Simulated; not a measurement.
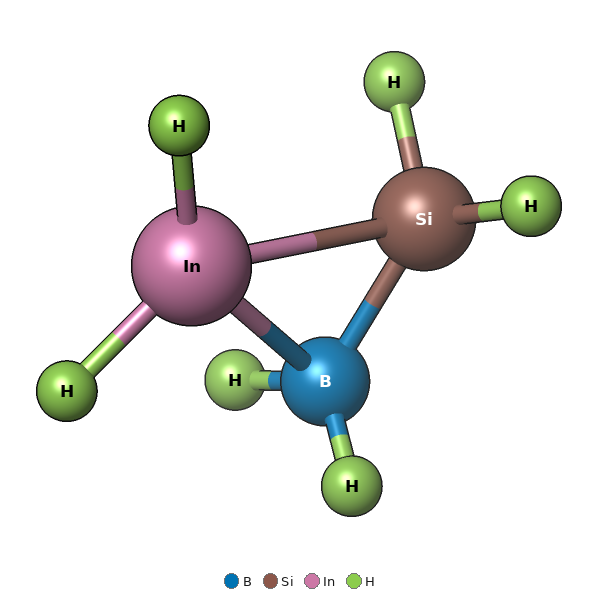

The picture shows the input geometry.

Input:

```yaml
crystal:
  periodic: [false, false, false]
  atoms:
    - {symbol: B, position_ang: [-0.725264, 0.263658, -1.094316]}
    - {symbol: Si, position_ang: [0.800152, 1.137037, -0.411962]}
    - {symbol: In, position_ang: [-0.113216, -1.026526, 0.993985]}
    - {symbol: H, position_ang: [-0.603069, -0.636558, -1.876741]}
    - {symbol: H, position_ang: [-1.819645, 0.607017, -0.743752]}
    - {symbol: H, position_ang: [0.772562, 2.204605, 0.622200]}
    - {symbol: H, position_ang: [2.203559, 0.743645, -0.704947]}
    - {symbol: H, position_ang: [-1.384364, -2.176315, 0.854790]}
    - {symbol: H, position_ang: [0.957686, -1.162863, 2.343743]}
basis:
  gaussian: {orbitals: def2-SVP}
hamiltonian: {xc: {name: revPBE}}
md: {timestep: 1 fs, n_steps: 30, ensemble: nve, temperature: 1500, initial_velocities: maxwell_boltzmann, seed: 569}
```

Command:

```sh
dft run in.yaml --threads 2 --pin off --events-out ev --progress --plain --max-ram 4352MiB
```

Output (its end):

```
mean field -13819.40890829 eV, -507.8539102480 hartree, gradient 1.6e-5 eV, S^2 0.000000; 1 other end points of the search recorded, 0 dependent functions left out
the calculation of the forces begins
reference -13819.40896903 eV, -507.8539124801 hartree; 23, 23 occupied and 65, 65 virtual orbitals, 1014 factors
md step    30: t =    30.00 fs  T =   626.8 K  F+E_penalty+E_count = -13819.40890829 eV  E_kin = 0.567116 eV  conserved = -13818.84179217 eV  (27 SCF iters)
Total energy: -13819.40896903 eV, -507.8539124801 hartree
Atom 0 at    -0.655172     0.170823    -1.088353 Å, force     0.275728     1.639560     2.286145 eV/Å
Atom 1 at     0.856242     1.232463    -0.483265 Å, force    -4.377411    -0.750462     0.541687 eV/Å
Atom 2 at    -0.131261    -1.045309     1.004467 Å, force    -0.140623    -0.947970     0.404671 eV/Å
Atom 3 at    -0.812901    -0.423394    -2.055968 Å, force    -0.139343    -1.200584    -1.344031 eV/Å
Atom 4 at    -1.586925     0.338658    -0.255941 Å, force     0.032731     0.358980    -0.794679 eV/Å
Atom 5 at     0.693252     2.119374     0.695005 Å, force    -0.345428     0.158372     0.528701 eV/Å
Atom 6 at     2.155516     1.399103    -0.739644 Å, force     4.132448     0.122397    -1.245874 eV/Å
Atom 7 at    -1.656885    -2.070808     1.282281 Å, force     0.700276     0.440843    -0.253638 eV/Å
Atom 8 at     1.075669    -1.307051     2.298319 Å, force    -0.138377     0.178865    -0.122981 eV/Å
Dipole moment:     0.234413     0.115748    -0.011714 e Å
```

Self-consistency was reached.

Time and hardware: the run behind this (9 atoms in its input) took 39 s (wall time) on 2 threads of Arm Neoverse V2. The host was shared, and the program was a development build.
